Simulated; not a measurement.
# C₄H₁₁ClSi (SMILES CC[Si](C)(C)Cl): what the fields show

```xyz
17

C    -2.6244    0.9287   -1.0989
C    -1.3279    1.3555   -1.8093
C     0.5079   -0.6022   -0.1923
C     1.5374    0.7031   -2.8226
Cl   -0.7172   -1.5878   -2.9982
Si    0.0350    0.0490   -1.8949
H    -3.0824    0.0656   -1.5939
H    -3.3615    1.7404   -1.0971
H    -2.4397    0.6519   -0.0544
H    -0.8984    2.2367   -1.3080
H    -1.5516    1.6777   -2.8355
H     1.2811   -1.3746   -0.2677
H    -0.3536   -1.0396    0.3237
H     0.9014    0.2085    0.4344
H     1.2674    1.0385   -3.8299
H     1.9782    1.5555   -2.2897
H     2.3093   -0.0681   -2.9204
```

Geometry: B3LYP/6-31G*.

All numbers below come from isolated molecule in a Gaussian basis; Kohn-Sham density functional theory, functional PBE0.

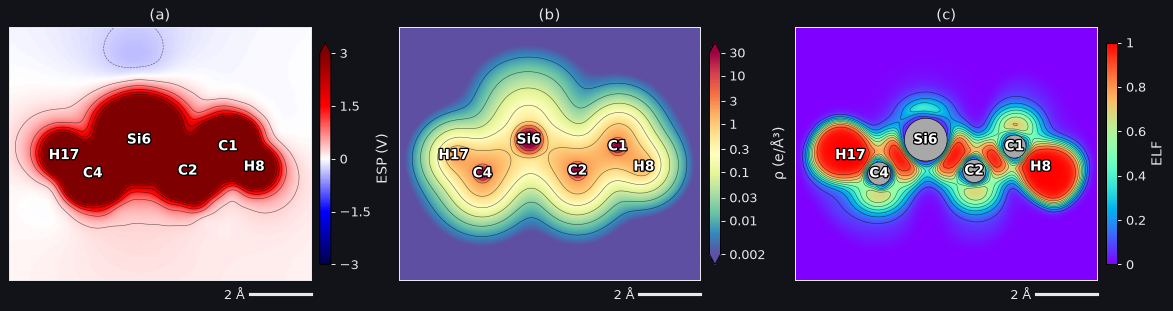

Figure 1. (a) molecular electrostatic potential; (b) electron density; (c) ELF on the plane of atoms Si6, C4 and H17. Grey discs cover the atomic cores in the ELF map.

> Read the bonding off the picture.

- Atoms in the plane: C, Si and H.
- C–C (1.54 Å): ρ is about 1.6 e/Å³ halfway; the ELF peaks at about 0.95 between the atoms, as expected for a shared electron pair.
- C–Si (1.88 Å): ρ at the midpoint is about 0.96 e/Å³; the ELF peaks at about 0.95 between the atoms: a covalent bond.
- C–H (1.10 Å): ρ at the midpoint is about 1.9 e/Å³; the ELF climbs to about 1 towards the hydrogen, as it does in any bond to H: an ordinary covalent bond to hydrogen.
- In this plane, outside the dense part of the molecule, the potential is most negative (−0.4 V) near C3, which lies off the plane.

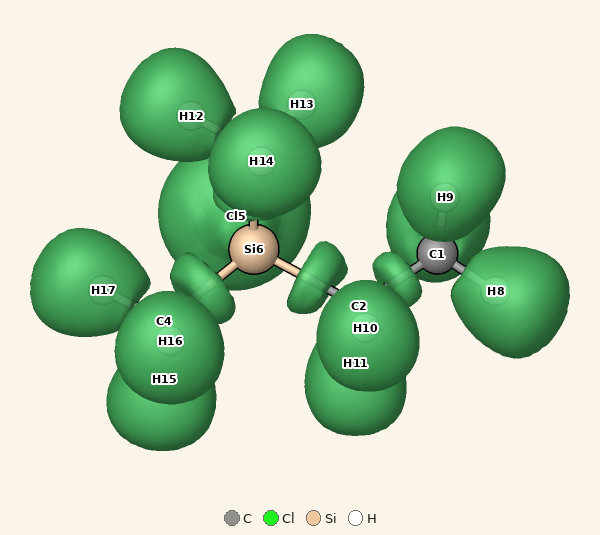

Figure 2. Isosurface of the ELF at 0.8 (green), seen at a tilt. Only the valence region is drawn (cores and ρ < 0.01 e/Å³ removed).

> What do the ELF domains correspond to?

At this value the surface marks out one region between bonded C–C atoms (shared pairs), three regions between bonded C–Si atoms (shared pairs), eleven regions around hydrogen nuclei and one region on Cl in which the atom's valence shell and bonds are merged.

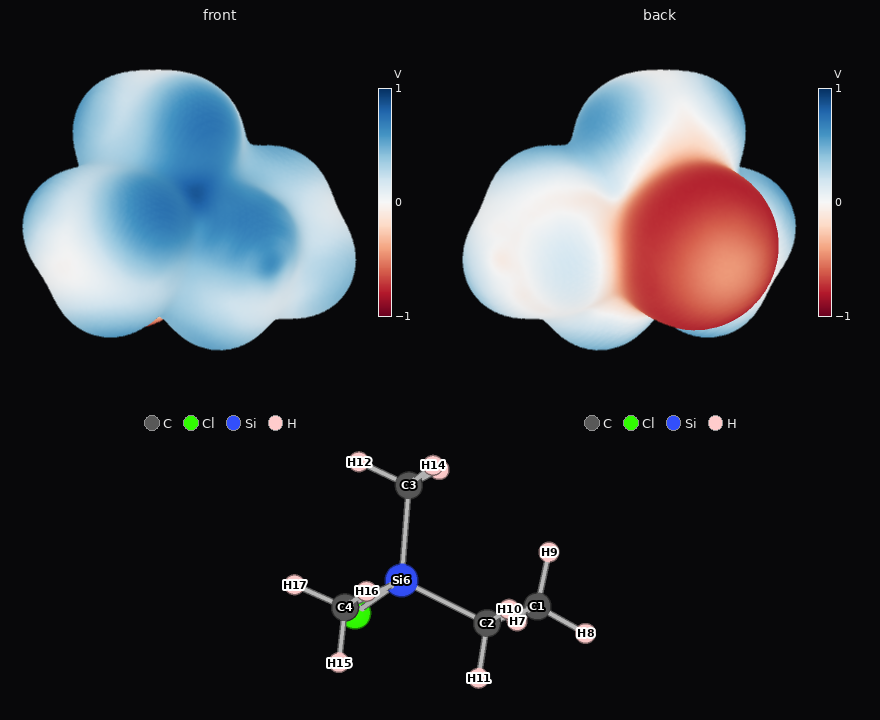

Figure 3. The molecular electrostatic potential painted on the density surface at 0.001 e/bohr³, seen from the front and from behind; red is negative and blue positive. The bare structure is drawn below in the same view.

> Where is the surface potential most negative and most positive?

The most negative region (about −0.8 V, or −18 kcal/mol for a unit charge) lies over Cl5, the most positive (about +0.8 V, or +18 kcal/mol for a unit charge) over Si6.

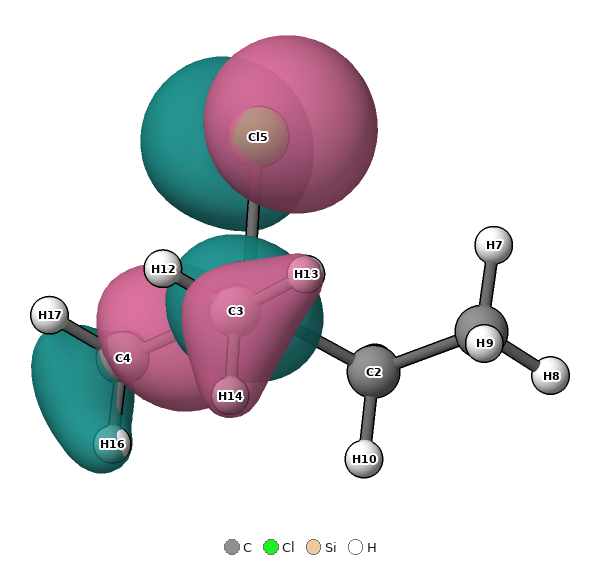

Figure 4. The HOMO−1 at ±0.1 Å⁻³ᐟ² (teal and pink are the two phases), seen from one side.

> Describe this orbital and give its energy.

By Hirshfeld shares it lies mainly on Cl5 (about 50 %), C4 (about 15 %), C3 (about 10 %) and Si6 (about 10 %). Its energy is −8.37 eV.

The run behind this (17 atoms in its input) took 13 s of wall time on 2 threads of Arm Neoverse V2. The command was `dft run input.yaml --threads 2 --pin off --max-ram 4350MiB --events-out events.jsonl --progress --plain --runs-dir runs`. The host was shared, so the time is rough. The program was a development build.
